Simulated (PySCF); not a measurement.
**C2H2S (ethynethiol) at SCS-MP2/def2-SVPD**

Aim: the vertical ionisation energy of C2H2S (ethynethiol) at SCS-MP2/def2-SVPD, from 2 runs. The job is set up through a Python script.

The calculation is run with PySCF 2.14.0.

2 further runs of the same task are left out: 2 set aside as unsound or not needed. Runs told in other sessions of the task aren't counted.

## (1) The structure to begin with

C2H2S has 5 atoms, charge 0, and is taken as a singlet. SMILES: `C#CS`. Geometry: relaxed at PBE0-D4/def2-TZVP.

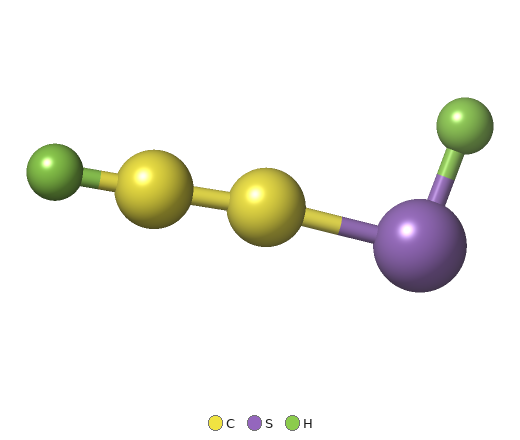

The structure, seen from a chosen angle (carbon yellow, sulfur purple, hydrogen green).

## (2) The energy at SCS-MP2/def2-SVPD

Contents of run.py:

```python
# C#CS
from pyscf import gto, mp

mol = gto.M(
    atom='''
C     -2.261624    -0.646286     0.003590
C      0.001323    -0.422732     0.049322
S      3.172661    -0.373410     0.157603
H     -4.264734    -0.819007    -0.041196
H      3.446671     2.122351    -0.247554
''',
    verbose=3,
    max_memory=1860,
    charge=0,
    basis='def2-svpd',
    unit='bohr',
)

myscf = mol.RHF()
myscf.conv_tol = 1e-10
myscf.kernel()
if not myscf.converged:
    myscf = myscf.newton().run(myscf.mo_coeff, myscf.mo_occ)

pt = mp.MP2(myscf, frozen=7).run()
e_final = myscf.e_tot + 1.2 * pt.e_corr_os + pt.e_corr_ss / 3
print('E(%s) = %.9f' % ('SCS-MP2', e_final))
```

Command:

```
$ OMP_NUM_THREADS=1 python run.py
```

What it wrote:

```text
converged SCF energy = -474.173027690259
E(RMP2) = -474.575231437245  E_corr = -0.402203746985663
E(SCS-RMP2) = -474.567978789019  E_corr = -0.394951098759751
E(SCS-MP2) = -474.567978789
```

Run time: 1.4 s. Hardware: 1 thread of Arm Neoverse V2, shared host; peak memory 0.18 GiB.

## (3) The doublet cation, same level

Contents of run.py:

```python
from pyscf import gto, mp

mol = gto.Mole()
mol.atom = [
    ('C', (-1.196800, -0.342000, 0.001900)),
    ('C', (0.000700, -0.223700, 0.026100)),
    ('S', (1.678900, -0.197600, 0.083400)),
    ('H', (-2.256800, -0.433400, -0.021800)),
    ('H', (1.823900, 1.123100, -0.131000)),
]
mol.charge = 1
mol.verbose = 3
mol.max_memory = 1860
mol.spin = 1
mol.basis = 'def2-svpd'
mol.build()

mf = mol.UHF()
mf.conv_tol = 1e-10
mf.kernel()
if not mf.converged:
    mf = mf.newton().run(mf.mo_coeff, mf.mo_occ)

pt = mp.MP2(mf, frozen=7).run()
etot = mf.e_tot + 1.2 * pt.e_corr_os + pt.e_corr_ss / 3
print('E = %.10f Eh' % etot)
```

Command:

```
$ OMP_NUM_THREADS=1 python run.py
```

What it wrote:

```text
converged SCF energy = -473.862254519013  <S^2> = 0.90597968  2S+1 = 2.1503299
E(UMP2) = -474.220159572136  E_corr = -0.357905053122157
E(SCS-UMP2) = -474.213436913501  E_corr = -0.351182394487716
E = -474.2134369135 Eh
```

It took 2.5 s on 1 thread of Arm Neoverse V2, shared host; peak memory 0.18 GiB.

## (4) Results

Level: SCS-MP2/def2-SVPD, 7 core orbitals frozen.

```
                                                                  quantity          value
                                               singlet C2H2S: total energy  -474.56798 Eh
                       singlet C2H2S: dipole moment (Hartree–Fock density)         0.93 D
                        singlet C2H2S: HOMO energy (Hartree–Fock orbitals)       -9.58 eV
                        singlet C2H2S: LUMO energy (Hartree–Fock orbitals)        2.11 eV
                      singlet C2H2S: HOMO–LUMO gap (Hartree–Fock orbitals)       11.69 eV
                singlet C2H2S: correlation energy (7 core orbitals frozen)     -395.0 mEh
                                              doublet cation: total energy  -474.21344 Eh
doublet cation: HOMO energy (Hartree–Fock orbitals) (highest over α and β)      -18.09 eV
 doublet cation: LUMO energy (Hartree–Fock orbitals) (lowest over α and β)       -7.45 eV
               doublet cation: correlation energy (7 core orbitals frozen)     -351.2 mEh
                         doublet cation: ⟨S²⟩ of the reference determinant          0.906
                        vertical ionisation energy (to the doublet cation)       9.648 eV
```

What this shows: Removing an electron at fixed nuclei costs 9.65 eV (222 kcal/mol). Mulliken charges (singlet C2H2S) of the mean-field density run from -0.69 on C1 to +0.85 on C2; in a basis this large or diffuse they mean little. ⟨S²⟩ (doublet cation) is 0.91 where a pure doublet has 0.75: the reference is spin-contaminated. Mulliken charges (doublet cation) of the mean-field density run from -0.54 on C1 to +0.94 on C2; in a basis this large or diffuse they mean little.
